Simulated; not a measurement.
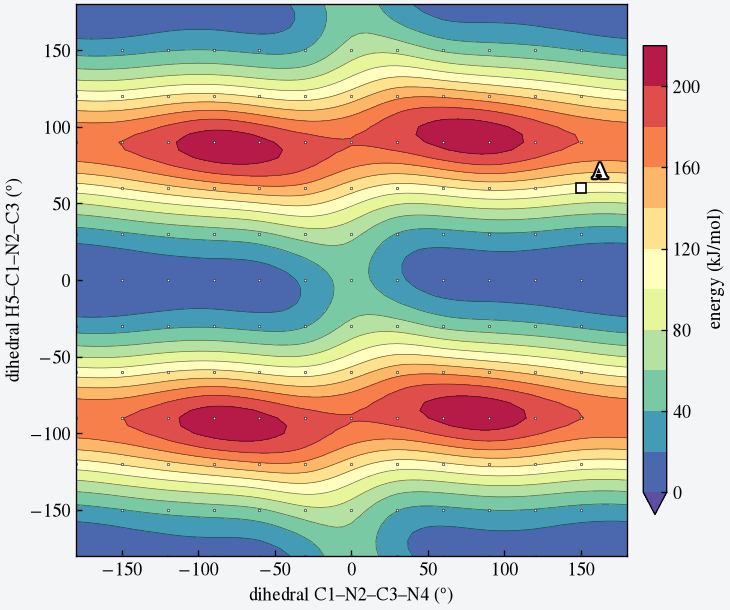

C2H4N2, SMILES C=NC=N. The first coordinate is: dihedral C1–N2–C3–N4; the second: dihedral H5–C1–N2–C3. Nothing is relaxed (all other coordinates rigid). Grid: 12 × 12 points; 91 points were computed and 53 follow by symmetry. Points are written as (first, second). Energies are in kJ/mol, from the lowest grid point. The dihedral twists a double bond; near 90° a spin-restricted reference is unreliable. Computed with RKS PBE-D4/def2-TZVP.

Drawn: filled contours, dots at the grid points, the point A. Between grid points the surface is interpolated.

Q: Is A at rest? If not, where is it pushed?

A: A, at (150°, 60°), is not a stationary point. The computed force is 0.23 kJ/mol for each degree towards larger values of dihedral C1–N2–C3–N4 and 3 kJ/mol for each degree towards smaller values of dihedral H5–C1–N2–C3.

Time and hardware: the run behind this (8 atoms in its input) took 6.1 min of wall time on one thread of Arm Neoverse V1. The host was shared, so the time is rough. The program was a development build.
